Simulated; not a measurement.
# Layer-resolved density of states of honeycomb ZnO under 2H-WSSe

The density of states of honeycomb ZnO under 2H-WSSe, projected onto the atoms of each layer (PBE-D3(BJ), 54 × 54 k-points in the plane). Symbols along the top name the layers, the dashed line is the valence edge. The brightest or darkest 1 % of values share one colour.

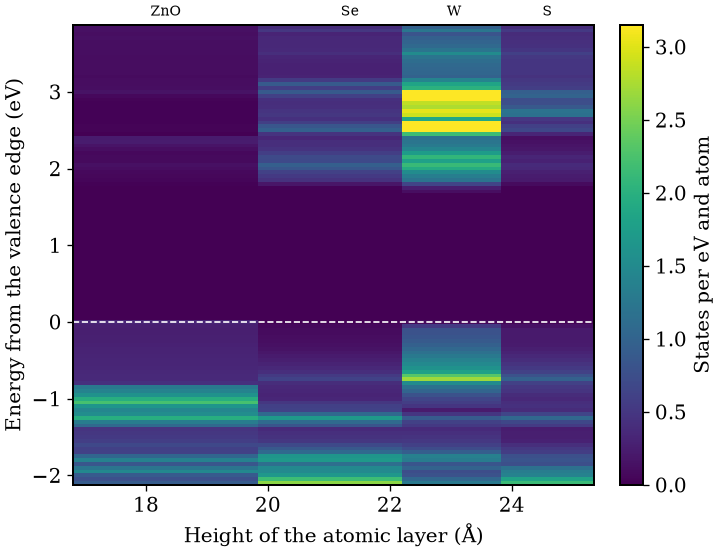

On this mesh of k-points the gap is 1.67 eV, and no layer has states in it. In the top 1 eV of the valence band the W layer at 23.0 Å has the most states per atom (1.18 per eV), in the lowest 1 eV of the conduction band the W layer at 23.0 Å (1.62). Spin–orbit coupling is left out. Both sheets share one cell in the plane, so at least one of them is strained.

Values given without a source come from calculations.

Cost of the run (SCF, bands and DOS, PBE-D3(BJ), ZnWSeSO, 5 atoms, k-mesh 54×54×1, cutoff 420 eV): 2.8 min of wall time on 4 threads of Arm Neoverse V1, shared host.
